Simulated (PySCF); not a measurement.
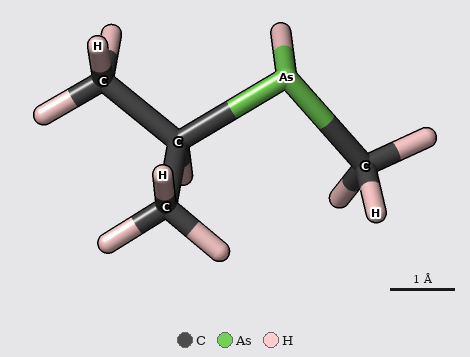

Fig. 1: The structure as given in the input (stick view, seen at a tilt). Bond lengths as drawn: As–C 1.97 to 2.01 Å, As–H 1.51 Å, C–C 1.52 Å and C–H 1.09 to 1.10 Å.

C$_{4}$H$_{11}$As: excited-state calculation

The run: excited-state calculation of C$_{4}$H$_{11}$As. Method and program: TDDFT PBE0/def2-SVPD, vertical, gas phase, core orbitals frozen in the response (PySCF 2.14.0).

The geometry comes from this level: GFN2-xTB.

## Input file
```
{"job": {"kind": "uv", "xc": "PBE0", "basis": "def2-SVPD", "nstates": 6, "ntriplets": 2}, "charge": 0, "multiplicity": 1}
C      2.403309    -0.313736     0.194818
As     1.028390     0.920733     0.887905
C     -0.551794     0.069699    -0.006899
C     -0.960928    -1.188471     0.748191
C     -1.710544     1.056825    -0.077787
H      3.389328     0.143009     0.271256
H      2.214923    -0.573796    -0.845770
H      2.412479    -1.227057     0.789246
H      1.223180     1.926360    -0.222830
H     -0.262586    -0.209514    -1.027356
H     -1.813224    -1.673391     0.271489
H     -0.139023    -1.904862     0.781930
H     -1.239628    -0.937353     1.772545
H     -2.571385     0.610754    -0.576198
H     -1.416685     1.950426    -0.629819
H     -2.013412     1.359318     0.925350
```

The first line tells a small driver script what to run in PySCF; the rest is the geometry in Å.

Machine: 1 CPU thread, shared host.

Launched with:
```bash
OMP_NUM_THREADS=1 python <driver script> task.json out
```

## The program's output
```
coarse grid: 55248 points
cycle   1  E = -2394.0249967928  dE = -6.210e-01  |g| = 4.139e-01  |ddm| = 5.185e+00
cycle   2  E = -2394.0109992682  dE =  1.400e-02  |g| = 4.733e-01  |ddm| = 1.130e+00
cycle   3  E = -2394.0669359755  dE = -5.594e-02  |g| = 5.107e-02  |ddm| = 6.014e-01
cycle   4  E = -2394.0675972617  dE = -6.613e-04  |g| = 2.076e-02  |ddm| = 1.016e-01
cycle   5  E = -2394.0677038356  dE = -1.066e-04  |g| = 5.448e-03  |ddm| = 3.202e-02
cycle   6  E = -2394.0677111118  dE = -7.276e-06  |g| = 1.441e-03  |ddm| = 1.003e-02
final grid: 117000 points
cycle   7  E = -2394.0678022541  dE =  2.504e-07  |g| = 1.940e-03  |ddm| = 1.187e-02
cycle   8  E = -2394.0678011912  dE =  1.063e-06  |g| = 2.756e-03  |ddm| = 6.422e-03
cycle   9  E = -2394.0678033103  dE = -2.119e-06  |g| = 1.341e-04  |ddm| = 3.599e-03
cycle  10  E = -2394.0678033150  dE = -4.731e-09  |g| = 2.913e-05  |ddm| = 2.312e-04
cycle  11  E = -2394.0678033152  dE = -1.901e-10  |g| = 5.973e-06  |ddm| = 4.970e-05
```

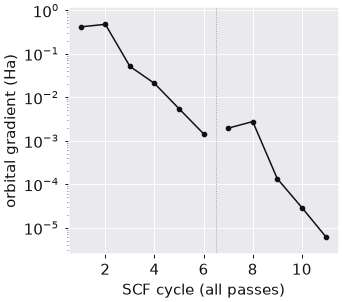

Fig. 2: Convergence of the self-consistent field: orbital gradient against the SCF cycle. The dotted line marks the change from a coarse to the final integration grid. The first 6 cycles use a coarse grid, the final grid takes over at cycle 7, and the field converges after 11 cycles in all.

```
converged SCF energy = -2394.0678033152

Static polarisability (au): isotropic 83.144, principal 71.705 81.558 96.170

Singlet excitations
state   eV       nm        f      main configurations
  1   6.0977    203.3   0.03555   H->L 0.95
  2   6.2722    197.7   0.10405   H->L+1 0.94
  3   6.9435    178.6   0.12267   H->L+2 0.84, H->L+3 0.08
  4   7.2329    171.4   0.06983   H->L+3 0.80, H->L+2 0.08
  5   7.4310    166.8   0.05204   H->L+4 0.84
  6   7.4919    165.5   0.01579   H-1->L 0.83

Triplet excitations (Tamm-Dancoff, eV): 5.1675 5.2959
```

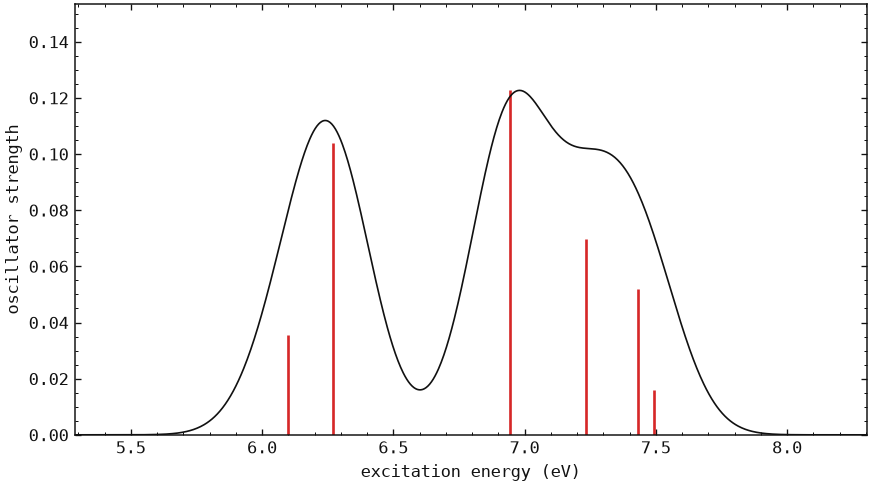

Fig. 3: Computed excitations as sticks (degenerate states added up, dark ones marked on the axis), with a Gaussian envelope of 0.35 eV full width at half maximum, scaled to the tallest. Of the 6 states the lowest lies at 6.10 eV (f = 0.036); the strongest line is at 6.94 eV, or 179 nm (f = 0.123).

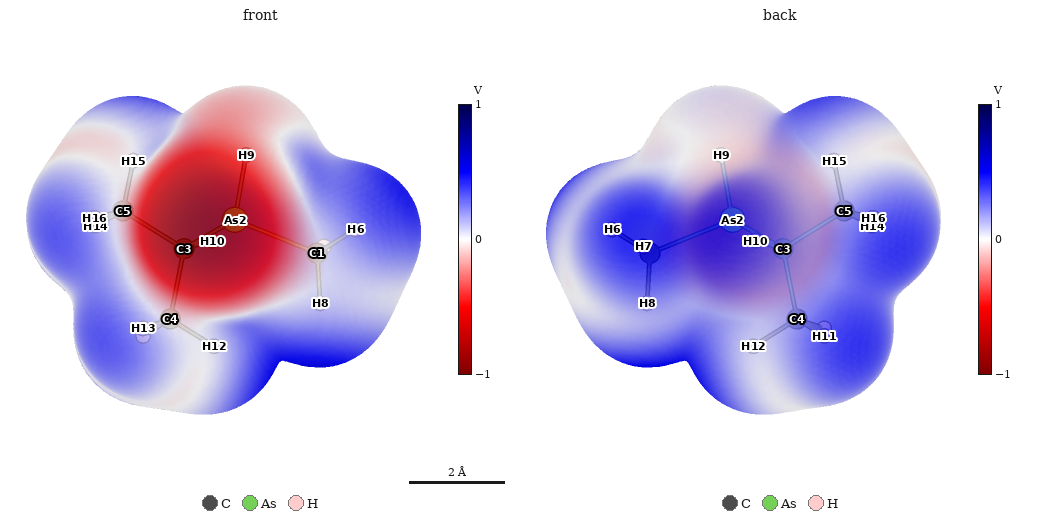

Fig. 4: The molecular electrostatic potential painted on the density surface at 0.001 e/bohr³, seen at a tilt and from behind; red is negative and blue positive. Its dipole moment is 1.16 D.

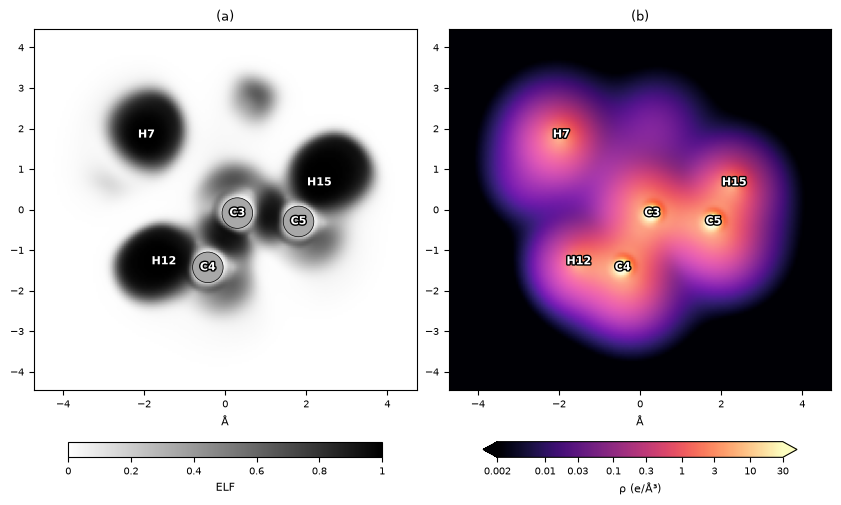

Fig. 5: (a) electron localisation function; (b) electron density on the plane of atoms C3, C4 and H12. Grey discs, where drawn, cover atomic cores. The section cuts through C and H sites.

## Results in brief

```tsv
quantity	value
outcome	converged
total energy	−2394.067803 hartree
HOMO	−6.78 eV
LUMO	0.41 eV
dipole moment	1.16 D
mean polarisability	83.14 a.u.
lowest singlet excitation	6.10 eV
wall time	29 s
peak memory	0.85 GiB
```

## Remarks

Spin–orbit coupling is left out, which matters for the heavy atoms.

Hardware used: one thread of Intel Xeon 6975P-C. The machine was shared with other jobs.
